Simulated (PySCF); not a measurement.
# CH₇FOSi₂: core binding energies at several levels of theory, part 3 of 4

PySCF 2.14.0. Atoms count from 0. The steps go on from the part before.

## 7. X-ray photoelectron lines: HF, X2C

The job: settings as JSON, then the geometry in Å.

```
{"job": {"kind": "xps", "xc": "HF"}, "charge": 0, "multiplicity": 1}
C     -1.616993     0.693394     0.121336
Si    -0.791381    -0.774616    -0.682432
O      0.764531    -0.944728    -0.088649
Si     2.040110    -0.084963     0.469544
F      1.847589     1.466835     0.023231
H     -1.681637     0.558072     1.212291
H     -2.637452     0.836989    -0.266849
H     -1.037124     1.608155    -0.077694
H     -1.514306    -2.043577    -0.381578
H     -0.717455    -0.594365    -2.163086
H      3.293922    -0.584732    -0.145559
H      2.081516    -0.112060     1.954106
```

Method: delta-SCF UKS HF, pcX-2 on the ionised atom, pcseg-1 elsewhere, spin-free X2C.

What it wrote:

```text
ground state, core basis on atom 0 (C), 144 functions
  cycle   1  E = -795.33737321  |g| = 6.45e-01
  cycle   2  E = -795.41135977  |g| = 3.79e-01
  cycle   3  E = -795.43707919  |g| = 6.03e-02
  cycle   4  E = -795.43823888  |g| = 1.18e-02
  cycle   5  E = -795.43827807  |g| = 4.56e-03
  cycle   6  E = -795.43828299  |g| = 9.24e-04
  cycle   7  E = -795.43828343  |g| = 1.89e-04
  E(ground) = -795.43828343 Eh
hole in C 1s of atom 0
  cycle   1  E = -784.21836980  |g| = 1.49e+00
  cycle   2  E = -784.58669413  |g| = 7.43e-01
  cycle   3  E = -784.76706292  |g| = 9.60e-02
  cycle   4  E = -784.77086016  |g| = 2.19e-02
  cycle   5  E = -784.77132189  |g| = 1.51e-02
  cycle   6  E = -784.77166390  |g| = 7.54e-03
  cycle   7  E = -784.77180362  |g| = 1.89e-03
  cycle   8  E = -784.77181100  |g| = 6.41e-04
  cycle   9  E = -784.77181137  |g| = 2.52e-04
  E(ion) = -784.77181137 Eh   <S^2> = 0.7829   hole on atom = 1.000   binding energy = 290.249 eV
ground state, core basis on atom 1 (Si), 155 functions
  cycle   1  E = -795.51420039  |g| = 7.59e-02
  cycle   2  E = -795.51450183  |g| = 8.84e-03
  cycle   3  E = -795.51451653  |g| = 2.58e-03
  cycle   4  E = -795.51451823  |g| = 7.36e-04
  cycle   5  E = -795.51451843  |g| = 2.65e-04
  E(ground) = -795.51451843 Eh
hole in Si 1s of atom 1
  cycle   1  E = -726.54929788  |g| = 4.32e+00
  cycle   2  E = -727.48929949  |g| = 9.97e-01
  cycle   3  E = -727.58503804  |g| = 9.60e-02
  cycle   4  E = -727.58761157  |g| = 3.43e-02
  cycle   5  E = -727.58807261  |g| = 8.54e-03
  cycle   6  E = -727.58812069  |g| = 3.11e-03
  cycle   7  E = -727.58813505  |g| = 1.49e-03
  cycle   8  E = -727.58814015  |g| = 7.17e-04
  cycle   9  E = -727.58814128  |g| = 3.22e-04
  E(ion) = -727.58814128 Eh   <S^2> = 0.7541   hole on atom = 1.000   binding energy = 1848.371 eV
hole in Si 2p of atom 1
  cycle   1  E = -791.26438810  |g| = 1.21e+00
  cycle   2  E = -791.54520984  |g| = 3.91e-01
  cycle   3  E = -791.57455084  |g| = 3.81e-02
  cycle   4  E = -791.57515515  |g| = 1.86e-02
  cycle   5  E = -791.57533187  |g| = 6.62e-03
  cycle   6  E = -791.57537619  |g| = 3.11e-03
  cycle   7  E = -791.57539288  |g| = 1.32e-03
  cycle   8  E = -791.57539636  |g| = 5.36e-04
  cycle   9  E = -791.57539679  |g| = 2.16e-04
  E(ion) = -791.57539679 Eh   <S^2> = 0.7561   hole on atom = 1.002   binding energy = 107.189 eV
  2p3/2 = 106.974 eV   2p1/2 = 107.568 eV
ground state, core basis on atom 2 (O), 144 functions
  cycle   1  E = -795.47749314  |g| = 4.08e-02
  cycle   2  E = -795.47767375  |g| = 1.09e-02
  cycle   3  E = -795.47769064  |g| = 6.13e-03
  cycle   4  E = -795.47769677  |g| = 5.44e-04
  cycle   5  E = -795.47769695  |g| = 1.76e-04
  E(ground) = -795.47769695 Eh
hole in O 1s of atom 2
  cycle   1  E = -774.90439902  |g| = 2.21e+00
  cycle   2  E = -775.44047549  |g| = 1.16e+00
  cycle   3  E = -775.72314125  |g| = 9.86e-02
  cycle   4  E = -775.72578656  |g| = 2.10e-02
  cycle   5  E = -775.72607590  |g| = 1.23e-02
  cycle   6  E = -775.72619331  |g| = 4.43e-03
  cycle   7  E = -775.72621241  |g| = 9.64e-04
  cycle   8  E = -775.72621330  |g| = 3.28e-04
  E(ion) = -775.72621330 Eh   <S^2> = 0.7673   hole on atom = 1.000   binding energy = 537.465 eV
ground state, core basis on atom 3 (Si), 155 functions
  cycle   1  E = -795.52384914  |g| = 9.34e-02
  cycle   2  E = -795.52447461  |g| = 3.82e-02
  cycle   3  E = -795.52469927  |g| = 1.23e-02
  cycle   4  E = -795.52472805  |g| = 1.12e-03
  cycle   5  E = -795.52472852  |g| = 4.00e-04
  E(ground) = -795.52472852 Eh
hole in Si 1s of atom 3
  cycle   1  E = -726.51995129  |g| = 4.31e+00
  cycle   2  E = -727.44947922  |g| = 9.86e-01
  cycle   3  E = -727.53595565  |g| = 1.25e-01
  cycle   4  E = -727.53971337  |g| = 5.57e-02
  cycle   5  E = -727.54078118  |g| = 6.91e-03
  cycle   6  E = -727.54082209  |g| = 2.78e-03
  cycle   7  E = -727.54083267  |g| = 1.43e-03
  cycle   8  E = -727.54083584  |g| = 7.58e-04
  cycle   9  E = -727.54083678  |g| = 2.84e-04
  E(ion) = -727.54083678 Eh   <S^2> = 0.7537   hole on atom = 1.000   binding energy = 1849.936 eV
hole in Si 2p of atom 3
  cycle   1  E = -791.23879827  |g| = 1.20e+00
  cycle   2  E = -791.50879240  |g| = 3.85e-01
  cycle   3  E = -791.53381810  |g| = 6.05e-02
  cycle   4  E = -791.53491184  |g| = 2.50e-02
  cycle   5  E = -791.53518190  |g| = 5.85e-03
  cycle   6  E = -791.53522220  |g| = 2.86e-03
  cycle   7  E = -791.53523495  |g| = 1.37e-03
  cycle   8  E = -791.53523753  |g| = 6.50e-04
  cycle   9  E = -791.53523804  |g| = 2.06e-04
  E(ion) = -791.53523804 Eh   <S^2> = 0.7550   hole on atom = 1.002   binding energy = 108.560 eV
  2p3/2 = 108.336 eV   2p1/2 = 108.931 eV
ground state, core basis on atom 4 (F), 144 functions
  cycle   1  E = -795.49469974  |g| = 3.96e-02
  cycle   2  E = -795.49480462  |g| = 9.49e-03
  cycle   3  E = -795.49481542  |g| = 4.98e-03
  cycle   4  E = -795.49481909  |g| = 5.77e-04
  cycle   5  E = -795.49481925  |g| = 2.08e-04
  E(ground) = -795.49481925 Eh
hole in F 1s of atom 4
  cycle   1  E = -769.18930464  |g| = 2.56e+00
  cycle   2  E = -769.86302969  |g| = 1.15e+00
  cycle   3  E = -770.07479395  |g| = 7.77e-02
  cycle   4  E = -770.07621680  |g| = 2.00e-02
  cycle   5  E = -770.07639100  |g| = 1.15e-02
  cycle   6  E = -770.07646052  |g| = 3.20e-03
  cycle   7  E = -770.07646785  |g| = 5.45e-04
  cycle   8  E = -770.07646818  |g| = 2.18e-04
  E(ion) = -770.07646818 Eh   <S^2> = 0.7607   hole on atom = 1.000   binding energy = 691.669 eV
```

Run time: 25 s. Hardware: 1 thread of Arm Neoverse V2, shared host; peak memory 0.57 GiB.

Binding energies by hole, beside the orbital energy of the ground state; the difference holds orbital relaxation and, for a density functional, its self-interaction error:

```tsv
hole	stands for	environment	ΔSCF (eV; 2p as the shell's mean)	−ε (eV)	⟨S²⟩
C1s on C0	C0	methyl carbon bonded to Si	290.25	305.3	0.783
Si1s on Si1	Si1	silicon bonded to C, O, 2 H	1848.37	1876.6	0.754
Si2p on Si1	Si1	silicon bonded to C, O, 2 H	107.17	115.6	0.756
O1s on O2	O2	oxygen bonded to 2 Si	537.47	559.8	0.767
Si1s on Si3	Si3	silicon bonded to F, O, 2 H	1849.94	1877.7	0.754
Si2p on Si3	Si3	silicon bonded to F, O, 2 H	108.53	116.6	0.755
F1s on F4	F4	fluorine bonded to Si	691.67	715.8	0.761
```

With the spin-orbit splitting: Si1 2p3/2 106.97, 2p1/2 107.57 eV; Si3 2p3/2 108.34, 2p1/2 108.93 eV. The table gives each 2p level as the mean over the whole 2p shell (two parts 2p3/2, one part 2p1/2), which differs a little from the single hole in the log.

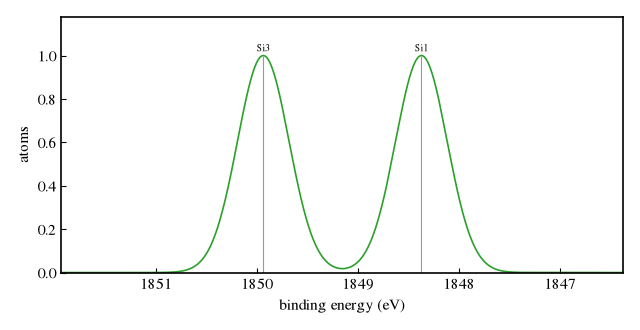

The Si1s photoelectron lines, weighted by the number of atoms. Lines are broadened to a width of 0.60 eV (Gaussian).

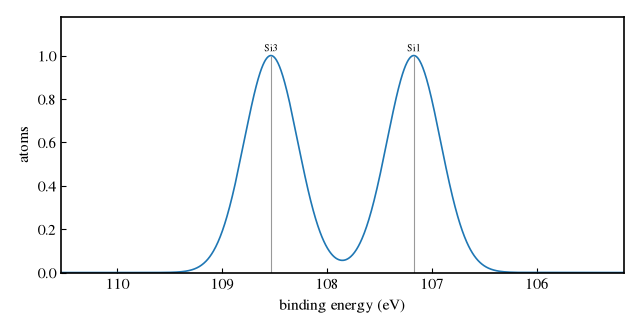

The Si2p photoelectron lines, weighted by the number of atoms. Lines are broadened to a width of 0.60 eV (Gaussian).

## 8. X-ray photoelectron lines: SCAN, X2C

Same as in step 7 but for these lines:

```diff
@@ -1,2 +1,2 @@
-{"job": {"kind": "xps", "xc": "HF"}, "charge": 0, "multiplicity": 1}
+{"job": {"kind": "xps", "basis": "pcX-1"}, "charge": 0, "multiplicity": 1}
 C     -1.616993     0.693394     0.121336
```

Level: delta-SCF UKS SCAN, pcX-1 on the ionised atom, pcseg-1 elsewhere, spin-free X2C.

What it wrote:

```text
ground state, core basis on atom 0 (C), 123 functions
  cycle   1  E = -797.47033006  |g| = 8.91e-01
  cycle   2  E = -797.11359173  |g| = 1.63e+00
  cycle   3  E = -797.61504030  |g| = 1.75e-01
  cycle   4  E = -797.62110407  |g| = 6.84e-02
  cycle   5  E = -797.62197205  |g| = 2.34e-02
  cycle   6  E = -797.62206398  |g| = 5.86e-03
  cycle   7  E = -797.62207220  |g| = 1.39e-03
  cycle   8  E = -797.62207260  |g| = 2.04e-04
  E(ground) = -797.68601605 Eh
hole in C 1s of atom 0
  cycle   1  E = -786.38966469  |g| = 1.50e+00
  cycle   2  E = -785.89718930  |g| = 1.67e+00
  cycle   3  E = -786.90974814  |g| = 3.22e-01
  cycle   4  E = -786.93484420  |g| = 1.98e-01
  cycle   5  E = -786.94908868  |g| = 4.83e-02
  cycle   6  E = -786.94996563  |g| = 1.03e-02
  cycle   7  E = -786.94999738  |g| = 5.71e-03
  cycle   8  E = -786.95000937  |g| = 1.33e-03
  cycle   9  E = -786.95001172  |g| = 5.31e-04
  cycle  10  E = -786.95001187  |g| = 1.63e-04
  E(ion) = -787.01281878 Eh   <S^2> = 0.7667   hole on atom = 1.000   binding energy = 290.432 eV
ground state, core basis on atom 1 (Si), 135 functions
  cycle   1  E = -797.72131827  |g| = 1.85e-01
  cycle   2  E = -797.72113054  |g| = 5.50e-02
  cycle   3  E = -797.72110624  |g| = 4.97e-02
  cycle   4  E = -797.72176035  |g| = 7.41e-03
  cycle   5  E = -797.72176609  |g| = 2.63e-03
  cycle   6  E = -797.72176686  |g| = 1.74e-04
  E(ground) = -797.74422224 Eh
hole in Si 1s of atom 1
  cycle   1  E = -728.76965065  |g| = 4.35e+00
  cycle   2  E = -728.99278538  |g| = 2.05e+00
  cycle   3  E = -729.57661926  |g| = 6.62e-01
  cycle   4  E = -729.78697916  |g| = 2.67e-01
  cycle   5  E = -729.80937816  |g| = 1.41e-01
  cycle   6  E = -729.81730635  |g| = 2.66e-02
  cycle   7  E = -729.81749296  |g| = 1.61e-02
  cycle   8  E = -729.81760611  |g| = 3.52e-03
  cycle   9  E = -729.81760721  |g| = 1.89e-03
  cycle  10  E = -729.81760945  |g| = 2.35e-04
  E(ion) = -729.84887032 Eh   <S^2> = 0.7521   hole on atom = 1.000   binding energy = 1847.527 eV
hole in Si 2p of atom 1
  cycle   1  E = -793.42714035  |g| = 1.23e+00
  cycle   2  E = -793.38204756  |g| = 1.01e+00
  cycle   3  E = -793.71456597  |g| = 2.29e-01
  cycle   4  E = -793.73728786  |g| = 1.14e-01
  cycle   5  E = -793.74119973  |g| = 4.84e-02
  cycle   6  E = -793.74220086  |g| = 1.14e-02
  cycle   7  E = -793.74225221  |g| = 4.28e-03
  cycle   8  E = -793.74226033  |g| = 1.51e-03
  cycle   9  E = -793.74226075  |g| = 2.80e-04
  E(ion) = -793.77656988 Eh   <S^2> = 0.7511   hole on atom = 1.003   binding energy = 107.965 eV
  2p3/2 = 107.698 eV   2p1/2 = 108.322 eV
ground state, core basis on atom 2 (O), 123 functions
  cycle   1  E = -797.62643575  |g| = 4.14e-02
  cycle   2  E = -797.62625610  |g| = 4.93e-02
  cycle   3  E = -797.62675008  |g| = 1.68e-02
  cycle   4  E = -797.62679468  |g| = 3.87e-03
  cycle   5  E = -797.62679942  |g| = 8.60e-04
  cycle   6  E = -797.62679975  |g| = 3.21e-04
  E(ground) = -797.68767944 Eh
hole in O 1s of atom 2
  cycle   1  E = -777.02386374  |g| = 2.23e+00
  cycle   2  E = -776.56657047  |g| = 2.17e+00
  cycle   3  E = -777.78305227  |g| = 4.33e-01
  cycle   4  E = -777.81727886  |g| = 2.74e-01
  cycle   5  E = -777.84194572  |g| = 6.20e-02
  cycle   6  E = -777.84312065  |g| = 1.80e-02
  cycle   7  E = -777.84328094  |g| = 5.40e-03
  cycle   8  E = -777.84329666  |g| = 1.15e-03
  cycle   9  E = -777.84329775  |g| = 3.99e-04
  E(ion) = -777.90545277 Eh   <S^2> = 0.7614   hole on atom = 1.000   binding energy = 538.302 eV
ground state, core basis on atom 3 (Si), 135 functions
  cycle   1  E = -797.72421573  |g| = 1.89e-01
  cycle   2  E = -797.72363624  |g| = 8.31e-02
  cycle   3  E = -797.72302129  |g| = 9.51e-02
  cycle   4  E = -797.72464603  |g| = 1.22e-02
  cycle   5  E = -797.72466534  |g| = 1.61e-03
  cycle   6  E = -797.72466538  |g| = 4.63e-04
  E(ground) = -797.74659159 Eh
hole in Si 1s of atom 3
  cycle   1  E = -728.73655175  |g| = 4.34e+00
  cycle   2  E = -727.95769626  |g| = 2.38e+00
  cycle   3  E = -729.17394494  |g| = 9.56e-01
  cycle   4  E = -729.75459320  |g| = 1.82e-01
  cycle   5  E = -729.76037112  |g| = 1.49e-01
  cycle   6  E = -729.76784831  |g| = 4.51e-02
  cycle   7  E = -729.76856539  |g| = 8.31e-03
  cycle   8  E = -729.76859237  |g| = 5.14e-03
  cycle   9  E = -729.76860226  |g| = 1.77e-03
  cycle  10  E = -729.76860553  |g| = 5.78e-04
  cycle  11  E = -729.76860457  |g| = 1.68e-04
  E(ion) = -729.80021091 Eh   <S^2> = 0.7519   hole on atom = 1.000   binding energy = 1848.915 eV
hole in Si 2p of atom 3
  cycle   1  E = -793.39693779  |g| = 1.23e+00
  cycle   2  E = -793.28647122  |g| = 1.08e+00
  cycle   3  E = -793.64066456  |g| = 3.67e-01
  cycle   4  E = -793.69127925  |g| = 1.42e-01
  cycle   5  E = -793.69807146  |g| = 3.91e-02
  cycle   6  E = -793.69861424  |g| = 2.22e-02
  cycle   7  E = -793.69878704  |g| = 5.98e-03
  cycle   8  E = -793.69879877  |g| = 1.84e-03
  cycle   9  E = -793.69879937  |g| = 5.12e-04
  cycle  10  E = -793.69880123  |g| = 1.06e-04
  E(ion) = -793.73229435 Eh   <S^2> = 0.7510   hole on atom = 1.003   binding energy = 109.235 eV
  2p3/2 = 108.961 eV   2p1/2 = 109.587 eV
ground state, core basis on atom 4 (F), 123 functions
  cycle   1  E = -797.61990848  |g| = 4.68e-02
  cycle   2  E = -797.61998987  |g| = 2.87e-02
  cycle   3  E = -797.62012312  |g| = 1.68e-02
  cycle   4  E = -797.62016818  |g| = 5.18e-03
  cycle   5  E = -797.62017309  |g| = 3.95e-04
  E(ground) = -797.68673228 Eh
hole in F 1s of atom 4
  cycle   1  E = -771.28877482  |g| = 2.57e+00
  cycle   2  E = -771.26228698  |g| = 2.07e+00
  cycle   3  E = -772.11421940  |g| = 3.73e-01
  cycle   4  E = -772.09648764  |g| = 4.03e-01
  cycle   5  E = -772.16039545  |g| = 3.41e-02
  cycle   6  E = -772.16084142  |g| = 7.53e-03
  cycle   7  E = -772.16086884  |g| = 2.89e-03
  cycle   8  E = -772.16087334  |g| = 1.03e-03
  cycle   9  E = -772.16087371  |g| = 2.20e-04
  E(ion) = -772.23302315 Eh   <S^2> = 0.7561   hole on atom = 1.000   binding energy = 692.631 eV
```

Wall time 27 s (1 thread of Arm Neoverse V2, shared host); peak memory 0.48 GiB.

The holes in one table. −ε is the ground-state orbital energy:

```tsv
hole	stands for	environment	ΔSCF (eV; 2p as the shell's mean)	−ε (eV)	⟨S²⟩
C1s on C0	C0	methyl carbon bonded to Si	290.43	273.3	0.767
Si1s on Si1	Si1	silicon bonded to C, O, 2 H	1847.53	1794.1	0.752
Si2p on Si1	Si1	silicon bonded to C, O, 2 H	107.91	96.9	0.751
O1s on O2	O2	oxygen bonded to 2 Si	538.30	516.6	0.761
Si1s on Si3	Si3	silicon bonded to F, O, 2 H	1848.92	1795.1	0.752
Si2p on Si3	Si3	silicon bonded to F, O, 2 H	109.17	97.8	0.751
F1s on F4	F4	fluorine bonded to Si	692.63	666.0	0.756
```

With the spin-orbit splitting: Si1 2p3/2 107.70, 2p1/2 108.32 eV; Si3 2p3/2 108.96, 2p1/2 109.59 eV. The table gives each 2p level as the mean over the whole 2p shell (two parts 2p3/2, one part 2p1/2), which differs a little from the single hole in the log.

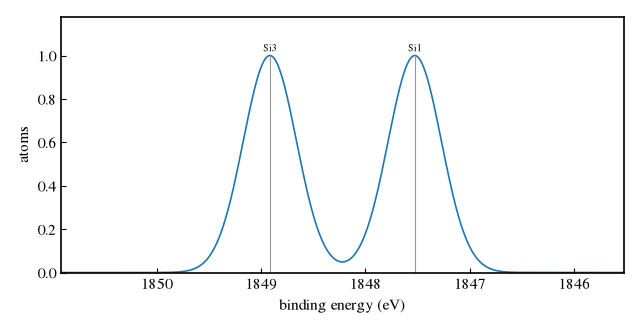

The Si1s photoelectron lines, weighted by the number of atoms. Lines are broadened to a width of 0.60 eV (Gaussian).

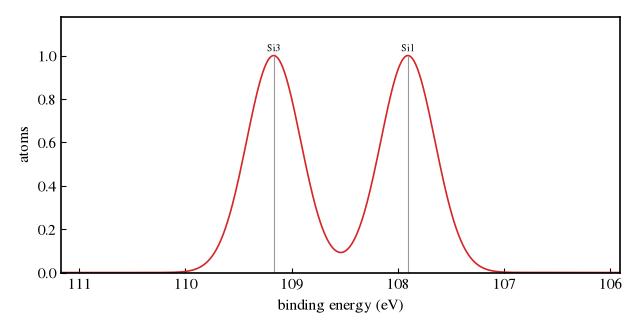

The Si2p photoelectron lines, weighted by the number of atoms. Lines are broadened to a width of 0.60 eV (Gaussian).

[end of part 3 of 4]
